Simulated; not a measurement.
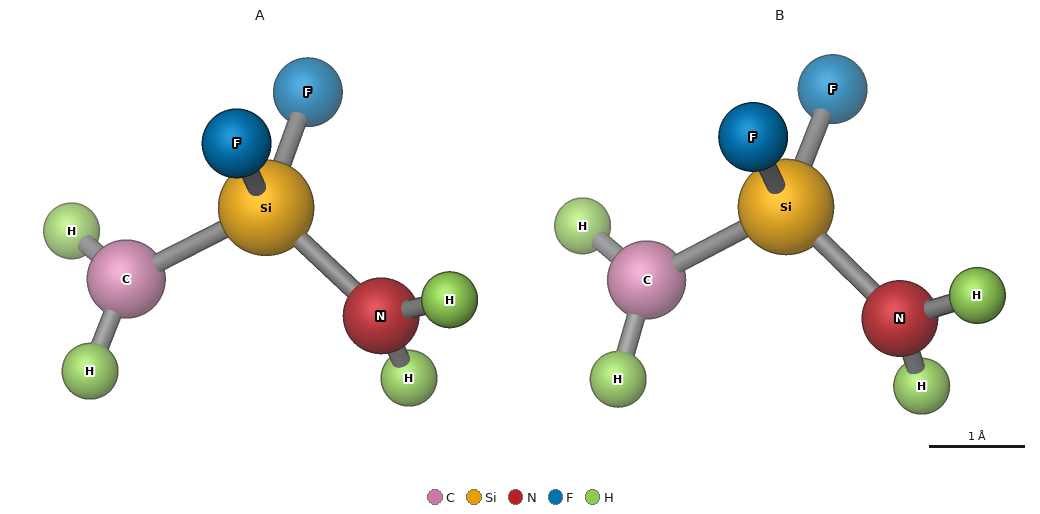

Two geometries of CH$_{4}$F$_{2}$NSi (multiplicity 2), drawn at one scale. One is the start of a relaxation, the other its converged end. Style: ball-and-stick. Shown at a tilt.

Theory: UKS PBE0-D4/def2-TZVP. Settings: force threshold 0.005 eV/Å; at most 150 steps.

Which one is relaxed?

Answer. Structure A is the relaxed one. The start comes from PBE-D4/def2-SVP. The atom that moves furthest after the best rigid fit is an H atom (0.18 Å). By element the largest moves are H 0.18 Å, F 0.08 Å, N 0.06 Å, C 0.02 Å, Si 0.01 Å. Near-neighbour distances that change, for instance: F–Si 1.638 → 1.594 Å, N–Si 1.713 → 1.688 Å, C–H 1.103 → 1.085 Å, H–N 1.022 → 1.006 Å. Over 10 geometry steps the energy falls by 0.104 eV. The largest force component goes from 1.2 to 0.0035 eV/Å. The run took about 90 core-seconds on a shared host.
